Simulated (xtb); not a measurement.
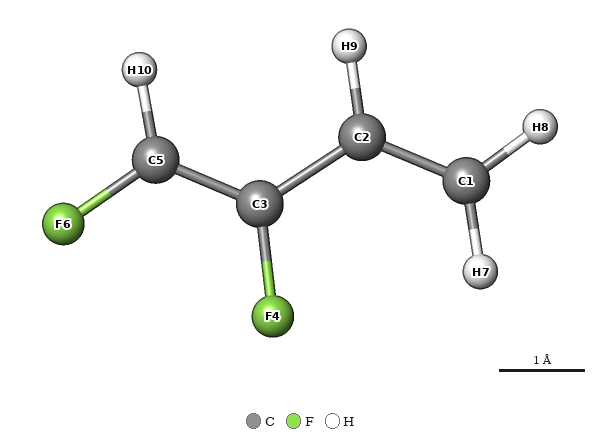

The input geometry (ball-and-stick view, seen on its broad side; atoms are numbered from 1 in the order of the input). Bond lengths as drawn: C–C 1.33 to 1.44 Å, C–F 1.33 Å and C–H 1.08 to 1.09 Å.

# C4H4F2: energy and gradient calculation

The run: energy and gradient calculation of C4H4F2, multiplicity 3. Method and program: GFN2-xTB (xtb 6.7.1).

The geometry is that of the parent species in another charge or spin state. The geometry comes from this level: PBE0-D4/def2-TZVP.

What the program printed
```
* xtb version 6.7.1
   ID    Z sym.   atoms
    1    6 C      1-3, 5
    2    9 F      4, 6
    3    1 H      7-10

           -------------------------------------------------
          |                Calculation Setup                |
           -------------------------------------------------

          program call               : xtb geom.xyz --grad
          coordinate file            : geom.xyz
          omp threads                :                     1

           -------------------------------------------------
          |                 G F N 2 - x T B                 |
           -------------------------------------------------

      * Hamiltonian:
        H0-scaling (s, p, d)           1.850000    2.230000    2.230000
        zeta-weighting                 0.500000
      * Dispersion:
        s8                             2.700000
        a1                             0.520000
        a2                             5.000000
        s9                             5.000000
      * Repulsion:
        kExp                           1.500000    1.000000
        rExp                           1.000000
      * Coulomb:
        alpha                          2.000000
        third order                    shell-resolved
        anisotropic                    true
        a3                             3.000000
        a5                             4.000000
        cn-shift                       1.200000
        cn-exp                         4.000000
        max-rad                        5.000000

          ...................................................
          :                      SETUP                      :
          :.................................................:
          :  # basis functions                  28          :
          :  # atomic orbitals                  28          :
          :  # shells                           16          :
          :  # electrons                        34          :
          :  max. iterations                   250          :
          :  Hamiltonian                  GFN2-xTB          :
          :  restarted?                      false          :
          :  GBSA solvation                  false          :
          :  PC potential                    false          :
          :  electronic temp.          300.0000000     K    :
          :  accuracy                    1.0000000          :
          :  -> integral cutoff          0.2500000E+02      :
          :  -> integral neglect         0.1000000E-07      :
          :  -> SCF convergence          0.1000000E-05 Eh   :
          :  -> wf. convergence          0.1000000E-03 e    :
          :  Broyden damping             0.4000000          :
          :  net charge                          0          :
          :  unpaired electrons                  2          :
          ...................................................

 iter      E             dE          RMSdq      gap      omega  full diag
   1    -20.0279045 -0.200279E+02  0.383E+00    3.03       0.0  T
   2    -19.9545617  0.733429E-01  0.418E+00    3.16       1.0  T
   3    -20.0783879 -0.123826E+00  0.184E+00    2.84       1.0  T
   4    -20.0787404 -0.352559E-03  0.806E-01    2.93       1.0  T
   5    -20.0835290 -0.478860E-02  0.159E-01    2.85       1.0  T
   6    -20.0836096 -0.805335E-04  0.606E-02    2.87       1.0  T
   7    -20.0836209 -0.112999E-04  0.280E-02    2.86       1.1  T
   8    -20.0836205  0.347828E-06  0.992E-03    2.87       3.2  T
   9    -20.0836215 -0.959539E-06  0.155E-03    2.87      20.4  T
  10    -20.0836215  0.610332E-08  0.113E-03    2.87      28.0  T
  11    -20.0836215 -0.105581E-07  0.277E-04    2.87     114.3  T
  12    -20.0836215 -0.389868E-09  0.173E-04    2.87     182.3  T

   *** convergence criteria satisfied after 12 iterations ***

         #    Occupation            Energy/Eh            Energy/eV
      -------------------------------------------------------------
         1        2.0000           -0.8497242             -23.1222
       ...           ...                  ...                  ...
        12        2.0000           -0.5070653             -13.7979
        13        2.0000           -0.4992687             -13.5858
        14        2.0000           -0.4762460             -12.9593
        15        2.0000           -0.4625969             -12.5879
        16        2.0000           -0.4552551             -12.3881
        17        1.0000           -0.4085060             -11.1160
        18        1.0000           -0.2739004              -7.4532 (HOMO)
        19                         -0.1686116              -4.5882 (LUMO)
        20                          0.0295595               0.8044
        21                          0.0509912               1.3875
        22                          0.1307962               3.5591
        23                          0.1520856               4.1385
       ...                                ...                  ...
        28                          0.6411873              17.4476
      -------------------------------------------------------------
                  HL-Gap            0.1052887 Eh            2.8651 eV
             Fermi-level           -0.3265682 Eh           -8.8864 eV

 transition dipole moment (au) for excitation:          17          18
     X       Y       Z
  -0.5978   1.8491   0.9276  total (au/Debye):    2.153   5.474
 dE (eV)             :    3.663
 oscillator strength :  0.58850E+00

 SCC (total)                   0 d,  0 h,  0 min,  0.004 sec
 SCC setup                      ...        0 min,  0.000 sec (  1.696%)
 Dispersion                     ...        0 min,  0.000 sec (  1.133%)
 classical contributions        ...        0 min,  0.000 sec (  0.405%)
 integral evaluation            ...        0 min,  0.000 sec ( 11.084%)
 iterations                     ...        0 min,  0.002 sec ( 47.552%)
 molecular gradient             ...        0 min,  0.001 sec ( 22.633%)
 printout                       ...        0 min,  0.001 sec ( 15.308%)

         :::::::::::::::::::::::::::::::::::::::::::::::::::::
         ::                     SUMMARY                     ::
         :::::::::::::::::::::::::::::::::::::::::::::::::::::
         :: total energy             -19.867943347866 Eh    ::
         :: gradient norm              0.232072914507 Eh/a0 ::
         :: HOMO-LUMO gap              2.865052431069 eV    ::
         ::.................................................::
         :: SCC energy               -20.083621467616 Eh    ::
         :: -> isotropic ES            0.016192062260 Eh    ::
         :: -> anisotropic ES          0.002161923127 Eh    ::
         :: -> anisotropic XC         -0.000647447615 Eh    ::
         :: -> dispersion             -0.004940729332 Eh    ::
         :: repulsion energy           0.215678119749 Eh    ::
         :: add. restraining           0.000000000000 Eh    ::
         :: total charge               0.000000000000 e     ::
         :::::::::::::::::::::::::::::::::::::::::::::::::::::

           -------------------------------------------------
          |                Property Printout                |
           -------------------------------------------------

    * Orbital Energies and Occupations

         #    Occupation            Energy/Eh            Energy/eV
      -------------------------------------------------------------
         1        2.0000           -0.8497242             -23.1222
       ...           ...                  ...                  ...
         6        2.0000           -0.5910459             -16.0832
         7        2.0000           -0.5760943             -15.6763
         8        2.0000           -0.5641651             -15.3517
         9        2.0000           -0.5599772             -15.2378
        10        2.0000           -0.5400366             -14.6951
        11        2.0000           -0.5372922             -14.6205
        12        2.0000           -0.5070653             -13.7979
        13        2.0000           -0.4992687             -13.5858
        14        2.0000           -0.4762460             -12.9593
        15        2.0000           -0.4625969             -12.5879
        16        2.0000           -0.4552551             -12.3881
        17        1.0000           -0.4085060             -11.1160
        18        1.0000           -0.2739004              -7.4532 (HOMO)
        19                         -0.1686116              -4.5882 (LUMO)
        20                          0.0295595               0.8044
        21                          0.0509912               1.3875
        22                          0.1307962               3.5591
        23                          0.1520856               4.1385
        24                          0.1746900               4.7536
        25                          0.3401931               9.2571
        26                          0.4036256              10.9832
        27                          0.5286262              14.3847
        28                          0.6411873              17.4476
      -------------------------------------------------------------
                  HL-Gap            0.1052887 Eh            2.8651 eV
             Fermi-level           -0.3265682 Eh           -8.8864 eV

     #   Z          covCN         q      C6AA      α(0)
     1   6 C        2.840    -0.081    30.024     8.980
     2   6 C        2.895    -0.045    29.114     8.847
     3   6 C        2.755     0.144    24.841     8.162
     4   9 F        0.789    -0.178    11.006     3.919
     5   6 C        2.703     0.085    26.091     8.361
     6   9 F        0.787    -0.147    10.705     3.865
     7   1 H        0.925     0.060     2.194     2.316
     8   1 H        0.925     0.049     2.328     2.386
     9   1 H        0.925     0.047     2.357     2.401
    10   1 H        0.925     0.065     2.140     2.287

 Mol. C6AA /au·bohr⁶  :       1112.181126
 Mol. C8AA /au·bohr⁸  :      25599.770518
 Mol. α(0) /au        :         51.522492

Wiberg/Mayer (AO) data.
largest (>0.10) Wiberg bond orders for each atom

 ---------------------------------------------------------------------------
     #   Z sym  total        # sym  WBO       # sym  WBO       # sym  WBO
 ---------------------------------------------------------------------------
     1   6 C    3.586 --     2 C    1.291     8 H    0.978     7 H    0.974
                             3 C    0.188
     2   6 C    3.917 --     3 C    1.379     1 C    1.291     9 H    0.964
                             5 C    0.165
     3   6 C    3.800 --     2 C    1.379     5 C    1.187     4 F    1.003
                             1 C    0.188
     4   9 F    1.163 --     3 C    1.003
     5   6 C    3.504 --     3 C    1.187     6 F    1.094    10 H    0.960
                             2 C    0.165
     6   9 F    1.212 --     5 C    1.094
     7   1 H    0.996 --     1 C    0.974
     8   1 H    0.997 --     1 C    0.978
     9   1 H    0.998 --     2 C    0.964
    10   1 H    0.996 --     5 C    0.960
 ---------------------------------------------------------------------------

Topologies differ in total number of bonds
Writing topology from bond orders to xtbtopo.mol

molecular dipole:
                 x           y           z       tot (Debye)
 q only:        0.841      -0.250       0.370
   full:        0.928      -0.196       0.465       2.685
molecular quadrupole (traceless):
                xx          xy          yy          xz          yz          zz
 q only:       -2.110       2.358       0.473      -0.379       1.078       1.636
  q+dip:       -2.331       2.773       0.448       0.144       1.734       1.883
   full:       -2.498       3.160       0.309      -0.521       0.976       2.189

           -------------------------------------------------
          | TOTAL ENERGY              -19.867943347866 Eh   |
          | GRADIENT NORM               0.232072914507 Eh/α |
          | HOMO-LUMO GAP               2.865052431069 eV   |
           -------------------------------------------------

------------------------------------------------------------------------
------------------------------------------------------------------------
 total:
 *  cpu-time:     0 d,  0 h,  0 min,  0.010 sec
 * ratio c/w:     1.000 speedup
 SCF:
 *  cpu-time:     0 d,  0 h,  0 min,  0.004 sec
 * ratio c/w:     1.000 speedup
```

Standard error
```
normal termination of xtb
```

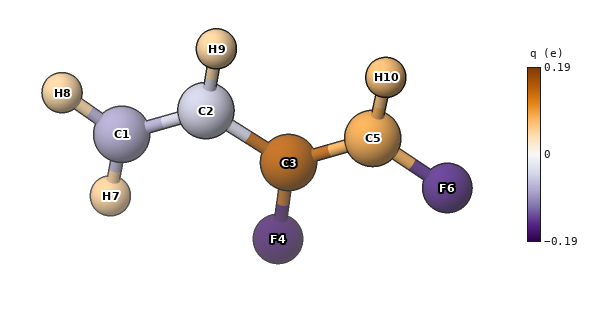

Mulliken charges, as the colour of each atom (ball-and-stick view, seen at an oblique angle; atoms are numbered from 1 in the order of the input). By element: C −0.08 to +0.14, F −0.18 to −0.15 and H +0.05 to +0.07 e.

This output came from the following input.

Input file (geom.xyz)
```
10

C      0.70170000    -1.57410000    -0.65080000
C      0.58190000    -0.45900000     0.06510000
C     -0.54110000     0.44140000    -0.02460000
F     -1.50600000     0.11310000    -0.88630000
C     -0.65620000     1.55650000     0.69470000
F     -1.70520000     2.36250000     0.58590000
H     -0.06010000    -1.87360000    -1.35980000
H      1.56780000    -2.21370000    -0.54250000
H      1.35230000    -0.16930000     0.77280000
H      0.09010000     1.87690000     1.40870000
```

File .CHRG
```
0
```

File .UHF
```
2
```

Launched with:
```bash
xtb geom.xyz --grad | tee xtb.out
```

Summary

| quantity | value |
| --- | --- |
| outcome | converged |
| electrons treated | 34 |
| total energy | −19.867943 hartree |
| dispersion energy | −0.004941 hartree |
| basis functions | 28 |
| largest force | 7.159 eV/Å |
| dipole moment | 2.69 D |
| hardware | 1 thread of AMD EPYC (Zen 5), 192 GiB of memory available, shared host |
| peak memory | 0.069 GiB |
